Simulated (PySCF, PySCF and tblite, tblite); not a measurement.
# C5H6BrNS: telling isomers apart by computed NMR, part 2 of 4

PySCF and tblite. Atoms count from 0. Earlier steps stand in the parts before.

### Step 8. GFN2-xTB relaxation, isomer C, conformer 1

What the job is given:

```
{"job": {"xc": "GFN2-xTB", "basis": "xTB", "kind": "relax"}, "charge": 0, "multiplicity": 1}
C     -1.960800    -0.080100     0.462300
C     -1.041500     0.197300    -0.717900
C      0.382300    -0.232300    -0.420900
N      0.738600    -1.452700    -0.803200
S      2.324200    -1.709900    -0.375900
C      2.570500    -0.167100     0.305600
C      1.400500     0.541400     0.206400
Br     1.181200     2.305600     0.846600
H     -2.983700     0.232700     0.217200
H     -1.658500     0.467300     1.363000
H     -1.995200    -1.145500     0.710300
H     -1.071800     1.254700    -0.962600
H     -1.415700    -0.339200    -1.581300
H      3.529000     0.127400     0.728200
```

Output:

```text
step      E/eV     max force
  0    -653.27887    1.902
  1    -653.33914    0.599
  2    -653.35235    0.241
  3    -653.35837    0.183
  4    -653.36166    0.200
  5    -653.36370    0.129
  6    -653.36530    0.131
  7    -653.36679    0.119
  8    -653.36777    0.064
  9    -653.36830    0.069
 10    -653.36867    0.069
 11    -653.36916    0.069
 12    -653.36980    0.067
 13    -653.37047    0.074
 14    -653.37101    0.050
 15    -653.37141    0.052
 16    -653.37178    0.057
 17    -653.37212    0.052
 18    -653.37237    0.043
 19    -653.37252    0.033
 20    -653.37252    0.033
 21    -653.37259    0.024
 22    -653.37280    0.023
 23    -653.37285    0.021
 24    -653.37299    0.027
 25    -653.37310    0.037
 26    -653.37326    0.049
 27    -653.37340    0.039
 28    -653.37354    0.030
 29    -653.37368    0.027
 30    -653.37384    0.041
 31    -653.37401    0.043
 32    -653.37418    0.032
 33    -653.37435    0.041
 34    -653.37451    0.042
 35    -653.37464    0.028
 36    -653.37474    0.030
 37    -653.37482    0.027
 38    -653.37491    0.032
 39    -653.37499    0.024
 40    -653.37506    0.023
 41    -653.37510    0.020
 42    -653.37517    0.029
 43    -653.37524    0.032
 44    -653.37533    0.023
 45    -653.37540    0.019
 46    -653.37547    0.026
 47    -653.37554    0.036
 48    -653.37559    0.027
 49    -653.37562    0.014
 50    -653.37564    0.012
 51    -653.37566    0.014
 52    -653.37568    0.020
 53    -653.37571    0.020
 54    -653.37575    0.024
 55    -653.37580    0.022
 56    -653.37586    0.033
 57    -653.37594    0.035
 58    -653.37604    0.028
 59    -653.37615    0.035
 60    -653.37628    0.040
 61    -653.37643    0.043
 62    -653.37657    0.040
 63    -653.37664    0.020
 64    -653.37666    0.009
 65    -653.37667    0.008
 66    -653.37668    0.010
 67    -653.37669    0.007
 68    -653.37669    0.006
 69    -653.37670    0.008
 70    -653.37671    0.009
 71    -653.37672    0.008
 72    -653.37672    0.006
 73    -653.37673    0.005
 74    -653.37673    0.007
 75    -653.37674    0.006
 76    -653.37674    0.003
```

Relaxing gained 0.098 eV and moved the atoms by 0.10 Å on average (rms).

GFN2-xTB relaxation, isomer C, conformer 2:

What the job is given:

```
{"job": {"xc": "GFN2-xTB", "basis": "xTB", "kind": "relax"}, "charge": 0, "multiplicity": 1}
C     -2.169300    -0.345900    -0.168200
C     -0.981100     0.586500    -0.039700
C      0.373000    -0.102600     0.019500
N      0.431500    -1.424500    -0.071200
S      2.014600    -1.913400     0.019600
C      2.668400    -0.343000     0.151200
C      1.632900     0.557200     0.137200
Br     1.855100     2.428300     0.276400
H     -2.237900    -1.042400     0.676900
H     -2.130200    -0.929900    -1.086900
H     -3.105800     0.240500    -0.193600
H     -1.103500     1.171000     0.886800
H     -0.988500     1.285400    -0.862800
H      3.740200    -0.167700     0.232400
```

Output:

```text
step      E/eV     max force
  0    -653.26770    1.730
  1    -653.32525    0.482
  2    -653.33558    0.252
  3    -653.34182    0.200
  4    -653.34553    0.255
  5    -653.34897    0.201
  6    -653.35191    0.171
  7    -653.35477    0.171
  8    -653.35669    0.101
  9    -653.35776    0.082
 10    -653.35840    0.093
 11    -653.35901    0.087
 12    -653.35966    0.066
 13    -653.36016    0.058
 14    -653.36043    0.045
 15    -653.36056    0.039
 16    -653.36056    0.039
 17    -653.36062    0.036
 18    -653.36076    0.024
 19    -653.36080    0.021
 20    -653.36086    0.016
 21    -653.36090    0.020
 22    -653.36093    0.023
 23    -653.36096    0.018
 24    -653.36099    0.014
 25    -653.36102    0.019
 26    -653.36104    0.016
 27    -653.36105    0.012
 28    -653.36107    0.013
 29    -653.36109    0.018
 30    -653.36112    0.023
 31    -653.36115    0.018
 32    -653.36117    0.010
 33    -653.36118    0.007
 34    -653.36119    0.006
 35    -653.36119    0.004
 36    -653.36119    0.003
```

Gain 0.093 eV; displacement 0.05 Å root mean square.

### Step 9. Shieldings, isomer C, conformer 1: PBE0/pcSseg-1

What the job is given:

```
{"job": {"xc": "PBE0", "basis": "pcSseg-1", "kind": "nmr", "pop": false}, "charge": 0, "multiplicity": 1}
C     -1.912244    -0.035440     0.489320
C     -1.038881     0.175022    -0.749823
C      0.361894    -0.258903    -0.485900
N      0.795399    -1.426593    -0.876837
S      2.345006    -1.695974    -0.440499
C      2.512666    -0.179039     0.331189
C      1.333342     0.499869     0.222498
Br     1.043097     2.232175     0.911870
H     -2.930763     0.281307     0.281351
H     -1.536767     0.543926     1.329806
H     -1.923144    -1.086704     0.767112
H     -1.042052     1.232633    -1.023755
H     -1.431623    -0.410381    -1.581224
H      3.423390     0.127629     0.802727
```

Output:

```text
coarse grid: 59504 points
cycle   1  E = -3220.1329157348  dE =  1.759e-01  |g| = 7.725e-01  |ddm| = 3.957e+00
cycle   2  E = -3220.1190739611  dE =  1.384e-02  |g| = 5.767e-01  |ddm| = 8.996e-01
cycle   3  E = -3220.1580504599  dE = -3.898e-02  |g| = 2.767e-01  |ddm| = 7.252e-01
cycle   4  E = -3220.1737522171  dE = -1.570e-02  |g| = 9.066e-02  |ddm| = 3.068e-01
cycle   5  E = -3220.1755006222  dE = -1.748e-03  |g| = 1.903e-02  |ddm| = 9.401e-02
cycle   6  E = -3220.1755859887  dE = -8.537e-05  |g| = 4.895e-03  |ddm| = 2.156e-02
cycle   7  E = -3220.1755908569  dE = -4.868e-06  |g| = 2.156e-03  |ddm| = 7.473e-03
final grid: 124088 points
cycle   8  E = -3220.1755973019  dE =  2.849e-06  |g| = 3.949e-03  |ddm| = 6.276e-03
cycle   9  E = -3220.1755854995  dE =  1.180e-05  |g| = 7.768e-03  |ddm| = 1.224e-02
cycle  10  E = -3220.1756013233  dE = -1.582e-05  |g| = 4.156e-04  |ddm| = 8.222e-03
cycle  11  E = -3220.1756013633  dE = -3.998e-08  |g| = 7.304e-05  |ddm| = 3.690e-04
cycle  12  E = -3220.1756013644  dE = -1.133e-09  |g| = 1.795e-05  |ddm| = 7.926e-05
cycle  13  E = -3220.1756013645  dE = -6.048e-11  |g| = 4.645e-06  |ddm| = 2.110e-05
converged SCF energy = -3220.1756013645

GIAO shielding tensors (ppm)
atom      isotropic    diamagn.    paramagn.     s11        s22        s33       span
  0 C      170.735     246.227     -75.491    160.673    165.234    186.300     25.627
  1 C      157.191     244.430     -87.239    142.692    155.243    173.638     30.945
  2 C       12.946     252.664    -239.719    -55.581    -16.162    110.579    166.160
  3 N      -63.035     325.616    -388.651   -312.807   -100.414    224.115    536.923
  4 S      130.082    1055.810    -925.728    -65.098    191.060    264.284    329.382
  5 C       29.845     257.352    -227.507    -66.008     23.466    132.078    198.087
  6 C       58.300     254.531    -196.231    -14.898     81.941    107.855    122.753
  7 Br    2186.126    3122.303    -936.177   1572.839   2072.432   2913.107   1340.268
  8 H       30.439      27.896       2.543     26.338     26.642     38.338     12.000
  9 H       30.149      29.627       0.522     23.880     32.184     34.382     10.503
 10 H       30.584      29.244       1.340     25.949     29.108     36.697     10.748
 11 H       28.589      29.498      -0.909     24.040     29.775     31.953      7.912
 12 H       28.564      28.938      -0.373     23.601     27.381     34.712     11.111
 13 H       23.372      31.119      -7.746     20.809     22.766     26.542      5.733
```

It took 27 s on 1 thread of AMD EPYC 7R43, shared host.

This run: HOMO -7.30 eV, LUMO -1.13 eV; dipole 1.04 D.

### Step 10. Shieldings, isomer C, conformer 2: PBE0/pcSseg-1

What the job is given:

```
{"job": {"xc": "PBE0", "basis": "pcSseg-1", "kind": "nmr", "pop": false}, "charge": 0, "multiplicity": 1}
C     -2.149905    -0.347804    -0.165184
C     -0.970280     0.602977    -0.027253
C      0.338555    -0.109448     0.013869
N      0.431363    -1.408285    -0.061943
S      1.977612    -1.928571     0.006919
C      2.625715    -0.351175     0.148863
C      1.596767     0.544452     0.137850
Br     1.804779     2.415365     0.269894
H     -2.174846    -1.039449     0.672143
H     -2.059664    -0.928190    -1.079018
H     -3.080989     0.212233    -0.190820
H     -1.066192     1.196798     0.887481
H     -0.950726     1.308020    -0.864597
H      3.677133    -0.167397     0.229629
```

Output:

```text
coarse grid: 59504 points
cycle   1  E = -3220.1325226066  dE =  1.806e-01  |g| = 7.747e-01  |ddm| = 3.973e+00
cycle   2  E = -3220.1149740131  dE =  1.755e-02  |g| = 5.943e-01  |ddm| = 9.433e-01
cycle   3  E = -3220.1564811800  dE = -4.151e-02  |g| = 2.948e-01  |ddm| = 7.756e-01
cycle   4  E = -3220.1743973462  dE = -1.792e-02  |g| = 8.940e-02  |ddm| = 3.195e-01
cycle   5  E = -3220.1760833548  dE = -1.686e-03  |g| = 1.907e-02  |ddm| = 9.338e-02
cycle   6  E = -3220.1761704488  dE = -8.709e-05  |g| = 4.774e-03  |ddm| = 2.187e-02
cycle   7  E = -3220.1761753173  dE = -4.868e-06  |g| = 1.731e-03  |ddm| = 6.584e-03
final grid: 124088 points
cycle   8  E = -3220.1762326006  dE =  1.400e-06  |g| = 2.899e-03  |ddm| = 5.083e-03
cycle   9  E = -3220.1762269347  dE =  5.666e-06  |g| = 5.460e-03  |ddm| = 8.871e-03
cycle  10  E = -3220.1762347278  dE = -7.793e-06  |g| = 4.326e-04  |ddm| = 6.003e-03
cycle  11  E = -3220.1762347729  dE = -4.507e-08  |g| = 5.531e-05  |ddm| = 3.716e-04
cycle  12  E = -3220.1762347735  dE = -6.021e-10  |g| = 1.659e-05  |ddm| = 6.030e-05
converged SCF energy = -3220.1762347735

GIAO shielding tensors (ppm)
atom      isotropic    diamagn.    paramagn.     s11        s22        s33       span
  0 C      174.713     244.387     -69.674    167.993    173.492    182.654     14.661
  1 C      157.363     245.281     -87.918    146.410    154.880    170.799     24.390
  2 C       14.407     253.500    -239.093    -52.379    -12.341    107.941    160.321
  3 N      -59.654     325.697    -385.351   -310.503   -102.236    233.778    544.280
  4 S      129.822    1055.620    -925.798    -65.568    193.281    261.752    327.319
  5 C       30.741     258.617    -227.876    -64.602     24.548    132.277    196.879
  6 C       57.015     255.005    -197.990    -15.218     80.696    105.568    120.786
  7 Br    2187.935    3121.753    -933.818   1568.815   2106.930   2888.060   1319.244
  8 H       29.961      28.889       1.073     25.380     28.254     36.250     10.870
  9 H       29.963      28.886       1.077     25.384     28.253     36.253     10.868
 10 H       30.415      27.235       3.180     25.009     28.295     37.942     12.932
 11 H       28.785      29.417      -0.631     22.169     31.167     33.019     10.850
 12 H       28.784      29.414      -0.630     22.167     31.167     33.018     10.852
 13 H       23.361      31.226      -7.866     20.713     22.846     26.523      5.810
```

It took 26 s on 1 thread of AMD EPYC 7R43, shared host.

In short: HOMO -7.27 eV, LUMO -1.07 eV; dipole 0.94 D.

### Step 11. The ensemble, isomer C: properties at PBE0/pcSseg-1

What the job is given:

```
{"job": {"study": "conf", "smiles": "CCc1nscc1Br", "search": {"seed": 8279, "n_embed": 60, "ff_keep": 14, "window": 2.5, "nmax": 3, "temps": [250, 298.15, 350], "t_ref": 298.15, "order": 0.002}, "level": {"nmr": {"xc": "PBE0", "basis": "pcSseg-1"}}, "kind": "conf"}, "charge": 0, "multiplicity": 1}
C     -2.149905    -0.347804    -0.165184
C     -0.970280     0.602977    -0.027253
C      0.338555    -0.109448     0.013869
N      0.431363    -1.408285    -0.061943
S      1.977612    -1.928571     0.006919
C      2.625715    -0.351175     0.148863
C      1.596767     0.544452     0.137850
Br     1.804779     2.415365     0.269894
H     -2.174846    -1.039449     0.672143
H     -2.059664    -0.928190    -1.079018
H     -3.080989     0.212233    -0.190820
H     -1.066192     1.196798     0.887481
H     -0.950726     1.308020    -0.864597
H      3.677133    -0.167397     0.229629
```

Output:

```text
conformer  sym    E(xTB)   E(DFT)   G(298.15 K)  weight  dipole/D
    1     C1      0.000    0.167    0.140   0.4413    1.041
    2     Cs      0.358    0.000    0.000   0.5587    0.942

mean shielding (ppm) by class
class atoms           250 K   298.15 K      350 K
  0 C  0             173.07    172.958     172.87
  1 C  1            157.292    157.287    157.283
  2 C  2             13.803     13.762      13.73
  3 N  3            -61.051    -61.146     -61.22
  4 S  4            129.929    129.937    129.942
  5 C  5             30.371     30.346     30.326
  6 C  6             57.546     57.582      57.61
  7 Br 7           2187.188   2187.137   2187.097
  8 H  8,9,10        30.228     30.236     30.242
  9 H  11,12         28.699     28.693     28.688
 10 H  13            23.365     23.366     23.366
```

The search (ETKDG and KDG, MMFF94s, GFN2-xTB) embedded 60 structures, kept 2 distinct ones after the force field and 2 after xTB; 2 were carried on (window 2.5 kcal/mol at the search's own energies). Energies: PBE0/pcSseg-1 with D3(BJ).

The conformers at 298 K:

```tsv
no.	group	mirror pair	ΔE xTB	ΔE DFT	ΔG	weight (%)	μ (D)	C0–C1–C2–N3 (°)	A, B, C (GHz)
1	C1	yes	0.00	0.17	0.14	44.1	1.04	99	1.68, 0.89, 0.61
2	Cs	no	0.36	0.00	0.00	55.9	0.94	0	1.60, 0.86, 0.56
```

Energies in kcal/mol. ΔG holds xTB vibrations and rotation, symmetry numbers and mirror pairs.

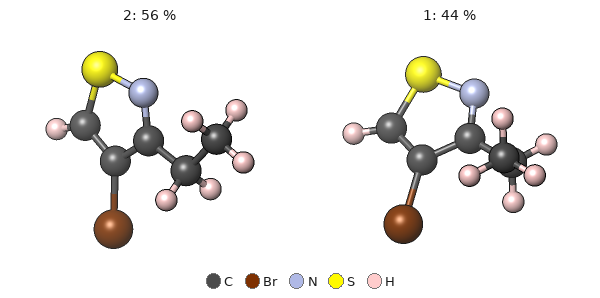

Conformers, most populated first.

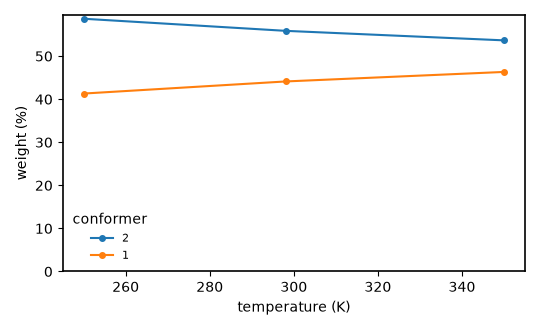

Weights against temperature.

How the weights hang on the way they are made:

```tsv
scheme	2	1	mean μ (D)
DFT free energy	56	44	0.99
DFT energy, symmetry counted	40	60	1.00
DFT energy alone	57	43	0.98
xTB energy, symmetry counted	21	79	1.02
xTB free energy	34	66	1.01
lowest conformer only	100	0	0.94
equal weights	50	50	0.99
conformers found from three starts alone	0	100	1.04
```

Shifts against references run at the same level (1H TMS 31.72, 15N NH3 267.7, 33S CS2 504, 79Br HBr 2622, 13C TMS 186.9 ppm of shielding), by class of atoms, at 298 K:

```tsv
atoms	environment	no. 2	no. 1	average
C2	substituted aromatic carbon next to a ring nitrogen	172.5	174.0	173.2
C5	aromatic CH next to the ring sulfur	156.2	157.1	156.6
C6	aromatic carbon bearing bromine	129.9	128.6	129.3
C1	sp3 CH2 on an aromatic ring	29.6	29.7	29.6
C0	methyl carbon	12.2	16.2	14.0
H13	hydrogen on an aromatic CH next to the ring sulfur	8.36	8.34	8.35
H11, H12	hydrogen on an sp3 CH2 on an aromatic ring	2.93	3.14	3.02
H8, H9, H10	hydrogen on a methyl carbon	1.60	1.33	1.48
N3	pyridine-type nitrogen of an azole	327.4	330.8	328.9
S4	aromatic ring sulfur	374	374	374
Br7	bromine bonded to C	434	436	435
```

Effective distances for nuclear Overhauser effects, ⟨r⁻⁶⟩^(−1/6) over all pairs of two classes (Å): H8···H11 2.61.

### Step 12. GFN2-xTB relaxation, isomer D, conformer 1

What the job is given:

```
{"job": {"xc": "GFN2-xTB", "basis": "xTB", "kind": "relax"}, "charge": 0, "multiplicity": 1}
C     -1.779300    -0.194900    -0.509200
C     -0.847100     0.009400     0.657500
C      0.606900    -0.014900     0.256600
C      1.398600    -1.135300     0.254500
S      2.968000    -0.739700    -0.272100
N      2.646800     0.865600    -0.533200
C      1.383400     1.099200    -0.215300
Br     0.681700     2.853100    -0.381400
H     -1.667000     0.599300    -1.251500
H     -2.831100    -0.186300    -0.159500
H     -1.605200    -1.150400    -1.010200
H     -1.021900    -0.795600     1.402100
H     -1.086300     0.944400     1.190400
H      1.151800    -2.154300     0.549100
```

Output:

```text
step      E/eV     max force
  0    -653.28524    1.487
  1    -653.34463    0.599
  2    -653.36098    0.305
  3    -653.37270    0.246
  4    -653.37681    0.190
  5    -653.37824    0.089
  6    -653.37898    0.086
  7    -653.37990    0.087
  8    -653.38059    0.083
  9    -653.38112    0.070
 10    -653.38160    0.067
 11    -653.38216    0.077
 12    -653.38275    0.067
 13    -653.38335    0.072
 14    -653.38395    0.067
 15    -653.38450    0.082
 16    -653.38485    0.057
 17    -653.38503    0.029
 18    -653.38503    0.029
 19    -653.38509    0.026
 20    -653.38531    0.028
 21    -653.38537    0.021
 22    -653.38547    0.018
 23    -653.38553    0.019
 24    -653.38560    0.021
 25    -653.38566    0.022
 26    -653.38574    0.025
 27    -653.38582    0.024
 28    -653.38592    0.029
 29    -653.38602    0.026
 30    -653.38611    0.026
 31    -653.38620    0.029
 32    -653.38629    0.023
 33    -653.38636    0.023
 34    -653.38641    0.017
 35    -653.38645    0.017
 36    -653.38649    0.017
 37    -653.38651    0.014
 38    -653.38653    0.012
 39    -653.38654    0.013
 40    -653.38656    0.015
 41    -653.38658    0.014
 42    -653.38659    0.014
 43    -653.38660    0.011
 44    -653.38662    0.010
 45    -653.38664    0.014
 46    -653.38666    0.014
 47    -653.38668    0.016
 48    -653.38670    0.012
 49    -653.38671    0.010
 50    -653.38673    0.013
 51    -653.38675    0.010
 52    -653.38676    0.008
 53    -653.38677    0.008
 54    -653.38678    0.009
 55    -653.38680    0.015
 56    -653.38683    0.019
 57    -653.38686    0.017
 58    -653.38690    0.016
 59    -653.38694    0.016
 60    -653.38698    0.015
 61    -653.38701    0.014
 62    -653.38704    0.012
 63    -653.38707    0.014
 64    -653.38708    0.009
 65    -653.38709    0.007
 66    -653.38710    0.006
 67    -653.38711    0.009
 68    -653.38711    0.007
 69    -653.38712    0.005
 70    -653.38712    0.004
```

Relaxing gained 0.102 eV and moved the atoms by 0.07 Å on average (rms).

GFN2-xTB relaxation, isomer D, conformer 2:

What the job is given:

```
{"job": {"xc": "GFN2-xTB", "basis": "xTB", "kind": "relax"}, "charge": 0, "multiplicity": 1}
C     -1.884500    -0.256300     0.386700
C     -0.821300     0.282500    -0.557400
C      0.608700     0.057600    -0.087000
C      1.005700    -0.556800     1.070400
S      2.713500    -0.576300     1.175000
N      2.956500     0.208800    -0.269700
C      1.777300     0.478300    -0.808700
Br     1.690900     1.382900    -2.468600
H     -2.880800    -0.053600    -0.026100
H     -1.840800     0.222300     1.376300
H     -1.804900    -1.337900     0.523900
H     -0.984900     1.350500    -0.683300
H     -0.951800    -0.196900    -1.517100
H      0.415800    -1.005600     1.863600
```

Output:

```text
step      E/eV     max force
  0    -653.28509    1.515
  1    -653.33334    0.669
  2    -653.34841    0.367
  3    -653.35683    0.248
  4    -653.36209    0.185
  5    -653.36335    0.113
  6    -653.36433    0.097
  7    -653.36540    0.115
  8    -653.36623    0.113
  9    -653.36675    0.064
 10    -653.36714    0.076
 11    -653.36751    0.076
 12    -653.36782    0.051
 13    -653.36806    0.042
 14    -653.36823    0.037
 15    -653.36823    0.037
 16    -653.36830    0.028
 17    -653.36838    0.017
 18    -653.36840    0.013
 19    -653.36841    0.010
 20    -653.36843    0.014
 21    -653.36844    0.011
 22    -653.36844    0.005
 23    -653.36845    0.005
 24    -653.36845    0.007
 25    -653.36845    0.008
 26    -653.36846    0.005
 27    -653.36846    0.003
```

Gain 0.083 eV; displacement 0.03 Å root mean square.

[end of part 2 of 4]
